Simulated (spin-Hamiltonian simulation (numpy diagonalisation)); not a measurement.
# EPR of Rh²⁺ as the crystal turns

Each point is a computed resonance of Rh²⁺ at 9.5 GHz for one direction of the field in the zy plane; larger points absorb more strongly. Spin S = 1/2; g⊥ = 2.4458 and g∥ = 1.9519; A⊥(¹⁰³Rh) = −53.0 MHz and A∥(¹⁰³Rh) = −33.2 MHz.

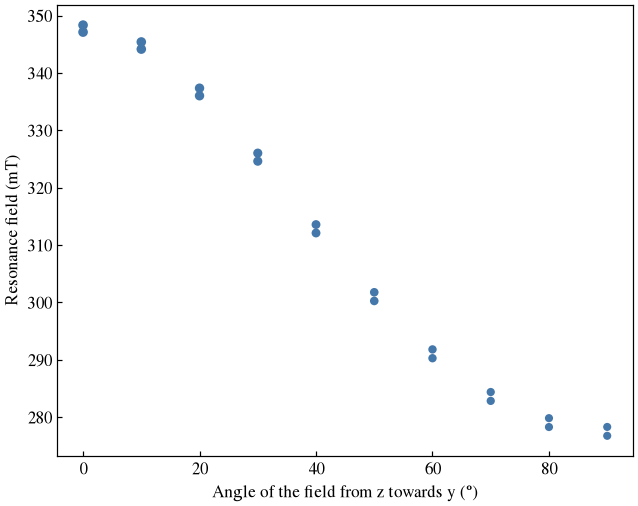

The ¹⁰³Rh nucleus, with spin 1/2, splits the resonance into two. With the field along z the lines run from 347.1 to 348.3 mT, so |A| = g μ_B ΔB/h = 33.2 MHz for a mean step of 1.22 mT. With the field along y the lines run from 276.7 to 278.3 mT, so |A| = g μ_B ΔB/h = 53.0 MHz for a mean step of 1.55 mT.
